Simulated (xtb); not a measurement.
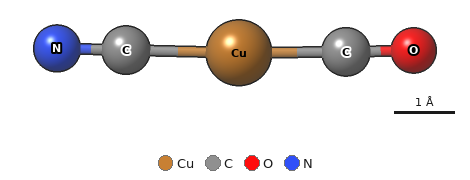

The structure as given in the input (ball-and-stick view, seen at a tilt). Sticks mark near contacts. Bond lengths as drawn: C–Cu 1.79 to 1.89 Å, C–N 1.15 Å and C–O 1.13 Å.

C2CuNO (charge +1): geometry relaxation (part 1 of 3)

System: C2CuNO (Cu(CO)(CN)), charge +1, multiplicity 2.
Method: GFN1-xTB, GBSA solvent chcl3 (xtb 6.7.1).

The geometry comes from this level: GFN2-xTB.

**Output**
```
* xtb version 6.7.1
$$$$$$$$$$$$$$$$$$$$$$$$$$$$$$$$$$$$$$$$$$$$$$$$$$$$$$$$$$$$$$$$$$$$$$$$
 CONSTRAINTS & SCANS: DEBUG SECTION
$$$$$$$$$$$$$$$$$$$$$$$$$$$$$$$$$$$$$$$$$$$$$$$$$$$$$$$$$$$$$$$$$$$$$$$$
   ID    Z sym.   atoms
    1   29 cu     1
    2    6 c      2, 4
    3    8 o      3
    4    7 n      5
$$$$$$$$$$$$$$$$$$$$$$$$$$$$$$$$$$$$$$$$$$$$$$$$$$$$$$$$$$$$$$$$$$$$$$$$

           -------------------------------------------------
          |                Calculation Setup                |
           -------------------------------------------------

          program call               : xtb coord -v --gbsa chcl3 --gfn 1 --opt normal
          coordinate file            : coord
          xtbhome directory          : .
          path for xtb               : [file]
          xcontrol input file        : coord
          omp threads                :                     1

           -------------------------------------------------
          |                 G F N 1 - x T B                 |
           -------------------------------------------------

      * Hamiltonian:
        H0-scaling (s, p, d)           1.850000    2.250000    2.000000
        zeta-weighting                 0.000000
      * Dispersion:
        s8                             2.400000
        a1                             0.630000
        a2                             5.000000
        s9                             0.000000
      * Repulsion:
        kExp                           1.500000
        rExp                           1.000000
      * Coulomb:
        alpha                          2.000000
        third order                    atomic
        anisotropic                    false
      * Halogen bond correction:
        rad-scale                      1.300000
        damping                        0.440000

      * Solvation model:               GBSA
        Solvent                        chcl3
        Parameter file                 internal GFN1-xTB/GBSA
        Dielectric constant                7.0000E+00
        Reference state                gsolv [1 M gas/solution]
        Free energy shift                  3.5459E-03 Eh       2.2251E+00 kcal/mol
        Temperature                        2.9815E+02 K
        Density                            1.4900E+00 kg/L
        Solvent mass                       1.1938E+02 g/mol
        Interaction kernel             Still
        Born radius scaling (c1)           1.4929E+00
        Born radii integrator          GBOBC
        Born offset                        6.4057E-02 a0       1.2105E-01 AA
        H-bond correction              false
        Ion screening                  false
        Surface tension                    1.0000E-05 Eh       1.5569E+01 dyn/cm
        Grid points                               230 per atom

          ...................................................
          :                      SETUP                      :
          :.................................................:
          :  # basis functions                  26          :
          :  # atomic orbitals                  25          :
          :  # shells                           11          :
          :  # electrons                        29          :
          :  # halogen bonds                     0          :
          :  max. iterations                   250          :
          :  Hamiltonian                  GFN1-xTB          :
          :  restarted?                      false          :
          :  GBSA solvation                   true          :
          :  PC potential                    false          :
          :  electronic temp.          300.0000000     K    :
          :  accuracy                    1.0000000          :
          :  -> integral cutoff          0.2500000E+02      :
          :  -> integral neglect         0.1000000E-07      :
          :  -> SCF convergence          0.1000000E-05 Eh   :
          :  -> wf. convergence          0.2000000E-04 e    :
          :  Broyden damping             0.4000000          :
          :  net charge                          1          :
          :  unpaired electrons                  1          :
          ...................................................

 iter      E             dE          RMSdq      gap      omega  full diag
   1    -16.1392307 -0.161392E+02  0.101E+01    2.22       0.0  T
   2    -16.2405103 -0.101280E+00  0.616E+00    1.98       1.0  T
   3    -16.2450903 -0.458005E-02  0.322E+00    2.39       1.0  T
   4    -16.2540559 -0.896553E-02  0.408E-01    2.17       1.0  T
   5    -16.2543362 -0.280363E-03  0.178E-01    2.19       1.0  T
   6    -16.2544614 -0.125173E-03  0.150E-02    2.19       3.0  T
   7    -16.2544614  0.224230E-07  0.161E-02    2.19       2.8  T
   8    -16.2544620 -0.635310E-06  0.494E-03    2.19       9.1  T
   9    -16.2544621 -0.680936E-07  0.327E-04    2.19     137.0  T
  10    -16.2544621 -0.239382E-09  0.132E-04    2.19     339.5  T
  11    -16.2544621 -0.459366E-10  0.359E-06    2.19   12445.3  T

   *** convergence criteria satisfied after 11 iterations ***

         #    Occupation            Energy/Eh            Energy/eV
      -------------------------------------------------------------
         1        2.0000           -0.9468040             -25.7638
       ...           ...                  ...                  ...
         9        2.0000           -0.5516273             -15.0105
        10        2.0000           -0.5207502             -14.1703
        11        2.0000           -0.5092309             -13.8569
        12        2.0000           -0.5091809             -13.8555
        13        1.9999           -0.5062415             -13.7755
        14        1.9999           -0.5062414             -13.7755
        15        1.0002           -0.4897664             -13.3272 (HOMO)
        16                         -0.4092789             -11.1370 (LUMO)
        17                         -0.4092465             -11.1362
        18                         -0.2992340              -8.1426
        19                         -0.2991945              -8.1415
        20                         -0.1610702              -4.3829
       ...                                ...                  ...
        25                          1.0466305              28.4803
      -------------------------------------------------------------
                  HL-Gap            0.0804875 Eh            2.1902 eV
             Fermi-level           -0.4735883 Eh          -12.8870 eV

 SCC (total)                   0 d,  0 h,  0 min,  0.004 sec
 SCC setup                      ...        0 min,  0.000 sec (  4.026%)
 Dispersion                     ...        0 min,  0.000 sec (  0.530%)
 classical contributions        ...        0 min,  0.000 sec (  0.160%)
 integral evaluation            ...        0 min,  0.001 sec ( 21.925%)
 iterations                     ...        0 min,  0.001 sec ( 41.310%)
 molecular gradient             ...        0 min,  0.001 sec ( 29.659%)
 printout                       ...        0 min,  0.000 sec (  2.047%)

         :::::::::::::::::::::::::::::::::::::::::::::::::::::
         ::                     SUMMARY                     ::
         :::::::::::::::::::::::::::::::::::::::::::::::::::::
         :: total energy             -16.066929576142 Eh    ::
         :: w/o Gsasa/hb/shift       -16.063712957805 Eh    ::
         :: gradient norm              0.065230524421 Eh/a0 ::
         :: HOMO-LUMO gap              2.190175112000 eV    ::
         ::.................................................::
         :: HOMO orbital eigv.       -13.327221041934 eV    ::
         :: LUMO orbital eigv.       -11.137045929934 eV    ::
         ::.................................................::
         :: SCC energy               -16.254462073187 Eh    ::
         :: -> electrostatic           0.190250865718 Eh    ::
         :: -> Gsolv                  -0.110187606352 Eh    ::
         ::    -> Gelec               -0.106970988015 Eh    ::
         ::    -> Gsasa               -0.006762494967 Eh    ::
         ::    -> Ghb                  0.000000000000 Eh    ::
         ::    -> Gshift               0.003545876630 Eh    ::
         :: repulsion energy           0.188916613863 Eh    ::
         :: dispersion energy         -0.001384116819 Eh    ::
         :: halogen bond corr.         0.000000000000 Eh    ::
         :: add. restraining           0.000000000000 Eh    ::
         :: total charge               1.000000000661 e     ::
         ::.................................................::
         :: atomisation energy         1.054925410051 Eh    ::
         :::::::::::::::::::::::::::::::::::::::::::::::::::::

      -----------------------------------------------------------
     |                   =====================                   |
     |                        A N C O P T                        |
     |                   =====================                   |
     |               Approximate Normal Coordinate               |
     |                Rational Function Optimizer                |
      -----------------------------------------------------------

          ...................................................
          :                      SETUP                      :
          :.................................................:
          :   optimization level            normal          :
          :   max. optcycles                   200          :
          :   ANC micro-cycles                  20          :
          :   degrees of freedom                 9          :
          :.................................................:
          :   RF solver                   davidson          :
          :   write xtbopt.log                true          :
          :   linear?                        false          :
          :   energy convergence         0.5000000E-05 Eh   :
          :   grad. convergence          0.1000000E-02 Eh/α :
          :   maximum RF displ.          1.0000000          :
          :   Hlow (freq-cutoff)         0.1000000E-01      :
          :   Hmax (freq-cutoff)         5.0000000          :
          :   S6 in model hess.         20.0000000          :
          ...................................................

generating ANC from exact Hessian ...
Using Lindh-Hessian (1995)
 Shifting diagonal of input Hessian by    1.0264932304001812E-002
 Lowest  eigenvalues of input Hessian
    0.010000    0.010234    0.000000    0.000000    0.000000    0.000000
    0.000000    0.000000    0.035930    0.166929    0.220068    0.362579
    0.794868    2.311590    2.523129
 Highest eigenvalues
    0.166929    0.220068    0.362579    0.794868    2.311590    2.523129

........................................................................
.............................. CYCLE    1 ..............................
........................................................................

 iter      E             dE          RMSdq      gap      omega  full diag
   1    -16.2544621 -0.162545E+02  0.195E-08    2.19       0.0  T
   2    -16.2544621 -0.106581E-13  0.625E-09    2.19  100000.0  T
   3    -16.2544621 -0.106581E-13  0.308E-09    2.19  100000.0  T
     SCC iter.                  ...        0 min,  0.001 sec
     gradient                   ...        0 min,  0.001 sec
 * total energy  :   -16.0669296 Eh     change       -0.4973799E-13 Eh
   gradient norm :     0.0652305 Eh/α   predicted     0.0000000E+00 (-100.00%)
   displ. norm   :     0.0477309 α      lambda       -0.2191904E-02
   maximum displ.:     0.0289816 α      in ANC's #7, #9, #3, ...

........................................................................
.............................. CYCLE    2 ..............................
........................................................................

 iter      E             dE          RMSdq      gap      omega  full diag
   1    -16.2602056 -0.162602E+02  0.244E-01    2.33       0.0  T
   2    -16.2603723 -0.166716E-03  0.600E-02    2.24       1.0  T
   3    -16.2603745 -0.215882E-05  0.444E-02    2.23       1.0  T
   4    -16.2603758 -0.130396E-05  0.204E-02    2.23       2.2  T
   5    -16.2603758 -0.109640E-07  0.167E-03    2.23      26.8  T
   6    -16.2603758 -0.562032E-08  0.162E-04    2.23     276.8  T
   7    -16.2603758 -0.106994E-09  0.362E-05    2.23    1235.0  T
     SCC iter.                  ...        0 min,  0.001 sec
     gradient                   ...        0 min,  0.001 sec
 * total energy  :   -16.0685269 Eh     change       -0.1597354E-02 Eh
   gradient norm :     0.0262828 Eh/α   predicted    -0.1098448E-02 ( -31.23%)
   displ. norm   :     0.0981897 α      lambda       -0.1451172E-02
   maximum displ.:     0.0716759 α      in ANC's #1, #7, #4, ...

........................................................................
.............................. CYCLE    3 ..............................
........................................................................

 iter      E             dE          RMSdq      gap      omega  full diag
   1    -16.2614235 -0.162614E+02  0.235E-01    2.31       0.0  T
   2    -16.2615380 -0.114476E-03  0.747E-02    2.23       1.0  T
   3    -16.2615403 -0.232021E-05  0.507E-02    2.23       1.0  T
   4    -16.2615425 -0.222192E-05  0.203E-02    2.22       2.2  T
   5    -16.2615426 -0.451300E-07  0.140E-03    2.22      31.9  T
   6    -16.2615426 -0.466329E-08  0.170E-04    2.22     262.4  T
   7    -16.2615426 -0.102954E-09  0.455E-05    2.22     983.2  T
     SCC iter.                  ...        0 min,  0.001 sec
     gradient                   ...        0 min,  0.001 sec
 * total energy  :   -16.0693624 Eh     change       -0.8355027E-03 Eh
   gradient norm :     0.0074711 Eh/α   predicted    -0.7325813E-03 ( -12.32%)
   displ. norm   :     0.1290937 α      lambda       -0.4070796E-03
   maximum displ.:     0.0877640 α      in ANC's #2, #1, #3, ...

........................................................................
.............................. CYCLE    4 ..............................
........................................................................

 iter      E             dE          RMSdq      gap      omega  full diag
   1    -16.2593733 -0.162594E+02  0.112E-01    2.22       0.0  T
   2    -16.2593877 -0.143383E-04  0.441E-02    2.19       1.0  T
   3    -16.2593880 -0.343781E-06  0.283E-02    2.20       1.6  T
   4    -16.2593890 -0.945658E-06  0.781E-03    2.19       5.7  T
   5    -16.2593890 -0.114174E-07  0.654E-04    2.19      68.3  T
   6    -16.2593890 -0.124941E-08  0.753E-05    2.19     593.8  T
   7    -16.2593890 -0.132019E-10  0.265E-05    2.19    1685.4  T
     SCC iter.                  ...        0 min,  0.001 sec
     gradient                   ...        0 min,  0.001 sec
 * total energy  :   -16.0692928 Eh     change        0.6964795E-04 Eh
   gradient norm :     0.0061199 Eh/α   predicted    -0.2069315E-03 (-397.11%)
   displ. norm   :     0.1170417 α      lambda       -0.5038036E-03
   maximum displ.:     0.1155352 α      in ANC's #2, #4, #1, ...

........................................................................
.............................. CYCLE    5 ..............................
........................................................................

 iter      E             dE          RMSdq      gap      omega  full diag
   1    -16.2591453 -0.162591E+02  0.260E-02    2.19       0.0  T
   2    -16.2591460 -0.698543E-06  0.101E-02    2.19       4.4  T
   3    -16.2591460 -0.323305E-07  0.642E-03    2.19       7.0  T
   4    -16.2591461 -0.428686E-07  0.174E-03    2.19      25.7  T
   5    -16.2591461 -0.918590E-09  0.178E-04    2.19     251.5  T
   6    -16.2591461 -0.966232E-10  0.287E-05    2.19    1558.7  T
     SCC iter.                  ...        0 min,  0.001 sec
     gradient                   ...        0 min,  0.001 sec
 * total energy  :   -16.0694564 Eh     change       -0.1635774E-03 Eh
   gradient norm :     0.0047997 Eh/α   predicted    -0.2553511E-03 (  56.10%)
   displ. norm   :     0.1066063 α      lambda       -0.2068572E-03
   maximum displ.:     0.0914524 α      in ANC's #1, #2, #3, ...

........................................................................
.............................. CYCLE    6 ..............................
........................................................................

 iter      E             dE          RMSdq      gap      omega  full diag
   1    -16.2591296 -0.162591E+02  0.328E-02    2.20       0.0  T
   2    -16.2591305 -0.899692E-06  0.131E-02    2.20       3.4  T
   3    -16.2591306 -0.569395E-07  0.886E-03    2.20       5.0  T
   4    -16.2591306 -0.731914E-07  0.171E-03    2.20      26.2  T
   5    -16.2591306 -0.118813E-08  0.160E-04    2.20     279.0  T
   6    -16.2591306 -0.840465E-10  0.136E-05    2.20    3285.1  T
     SCC iter.                  ...        0 min,  0.001 sec
     gradient                   ...        0 min,  0.001 sec
 * total energy  :   -16.0694896 Eh     change       -0.3323265E-04 Eh
   gradient norm :     0.0040644 Eh/α   predicted    -0.1046026E-03 ( 214.76%)
   displ. norm   :     0.0511703 α      lambda       -0.8029693E-04
   maximum displ.:     0.0480425 α      in ANC's #1, #3, #4, ...
```

Timing: the xtb run behind this (5 atoms in its input) took 0.05 s of wall time on one thread of Arm Neoverse V1. The command was `xtb coord -v --gbsa chcl3 --gfn 1 --opt normal | tee out.txt`. The host was shared with other jobs.
